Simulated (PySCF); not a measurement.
C6H15AlS (AlMe2(StBu))

```yaml
atoms:
  - { symbol: Al, position_ang: [0.6083, 1.0793, 1.2935] }
  - { symbol: C, position_ang: [2.5649, 1.0885, 1.2711] }
  - { symbol: H, position_ang: [2.9370, 1.4879, 0.3106] }
  - { symbol: H, position_ang: [2.9970, 0.0855, 1.4065] }
  - { symbol: H, position_ang: [2.9723, 1.7498, 2.0552] }
  - { symbol: C, position_ang: [-0.3657, 2.7757, 1.2739] }
  - { symbol: H, position_ang: [-1.4581, 2.6439, 1.2916] }
  - { symbol: H, position_ang: [-0.1080, 3.3657, 0.3765] }
  - { symbol: H, position_ang: [-0.0848, 3.4003, 2.1401] }
  - { symbol: S, position_ang: [-0.4952, -0.8546, 1.3711] }
  - { symbol: C, position_ang: [-0.6783, -1.1750, -0.4635] }
  - { symbol: C, position_ang: [0.6947, -1.3339, -1.1092] }
  - { symbol: C, position_ang: [-1.4612, -2.4801, -0.5700] }
  - { symbol: C, position_ang: [-1.4581, -0.0419, -1.1230] }
  - { symbol: H, position_ang: [0.5875, -1.6075, -2.1727] }
  - { symbol: H, position_ang: [1.2798, -0.3995, -1.0681] }
  - { symbol: H, position_ang: [1.2799, -2.1145, -0.6032] }
  - { symbol: H, position_ang: [-1.6144, -2.7419, -1.6302] }
  - { symbol: H, position_ang: [-0.9184, -3.3044, -0.0848] }
  - { symbol: H, position_ang: [-2.4460, -2.3882, -0.0891] }
  - { symbol: H, position_ang: [-0.9138, 0.9170, -1.0764] }
  - { symbol: H, position_ang: [-2.4305, 0.1049, -0.6327] }
  - { symbol: H, position_ang: [-1.6317, -0.2672, -2.1891] }
```

Geometry: PBE0-D3(BJ)/def2-SVP.

These are results of PySCF 2.14.0, PBE0/pcSseg-1 Al:pcSseg-2, SCF density, gas phase, non-relativistic, not measurements.

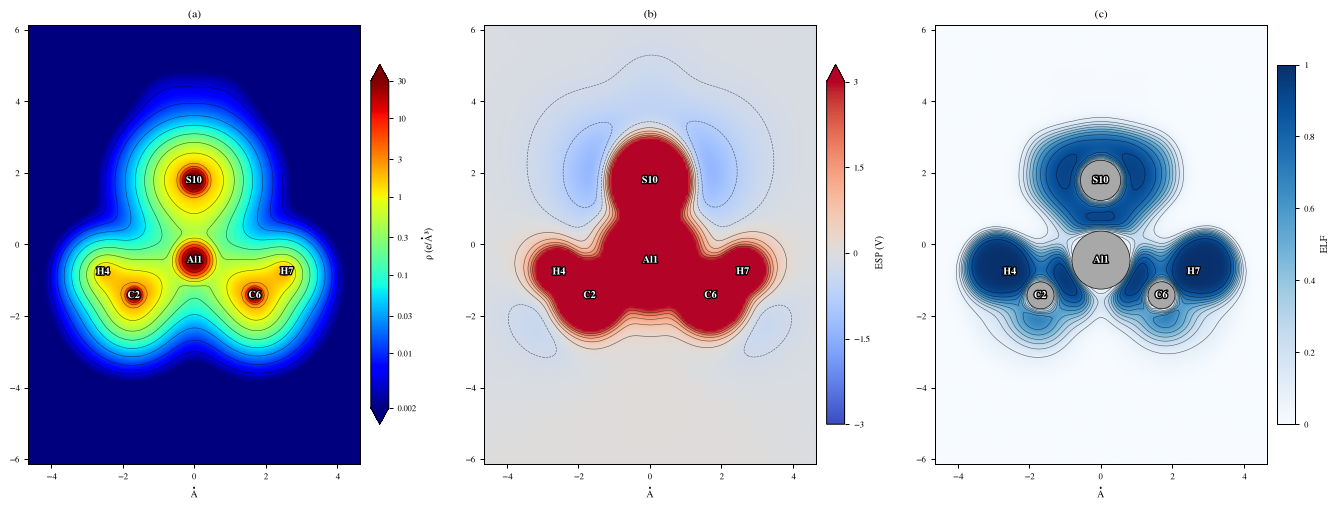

Figure 1. (a) electron density; (b) electrostatic potential; (c) electron localisation function on the plane of atoms C6, Al1 and S10. Grey discs cover the atomic cores in the ELF map.

What do the fields say about this system?

- The plane passes through Al, C, H and S nuclei.
- C–Al (1.96 Å): ρ at the midpoint is about 0.74 e/Å³; the ELF peaks at about 0.95 between the atoms: a shared but strongly polarised pair.
- Al–S (2.23 Å): the density is about 0.68 e/Å³ at the midpoint; the ELF peaks at about 0.90 between the atoms, as expected for a polar covalent bond.
- C–H (1.10 Å): the density is about 1.9 e/Å³ at the midpoint; the ELF climbs to about 1 towards the hydrogen, as it does in any bond to H: a covalent bond by its length.
- The ELF also peaks beside S10, away from the bonds: lone-pair regions.
- In this plane, outside the dense part of the molecule, the potential is most negative (−1.3 V) near S10.

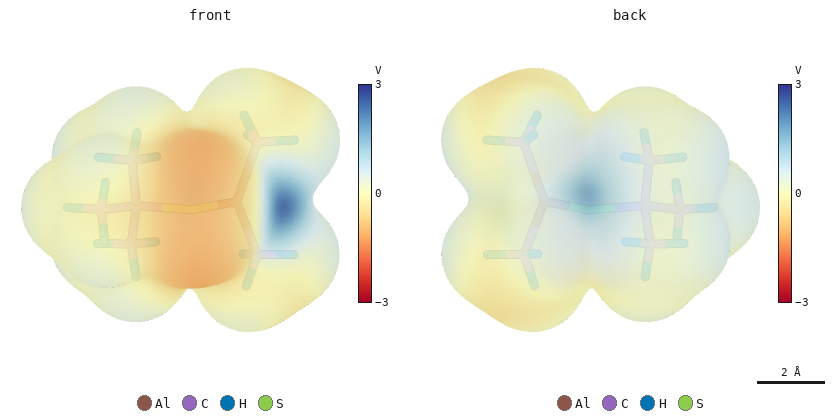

Figure 2. The molecular electrostatic potential painted on the density surface at 0.001 e/bohr³, seen from the front and from behind; the colour scale runs from red (negative) to blue (positive).

Where is the surface potential most negative and most positive?

The most negative region (about −1.1 V) lies over S10, the most positive (about +2.2 V) over Al1.

How polar is the molecule by this calculation?

Its dipole moment is 1.86 D.

Time and hardware: the PBE0/pcSseg-1 Al:pcSseg-2 NMR shielding run behind this (23 atoms in its input) took 28 s (wall time) on 2 threads of Intel Xeon 6975P-C, with a peak memory of 2.1 GiB. The host was shared, so the time is rough.
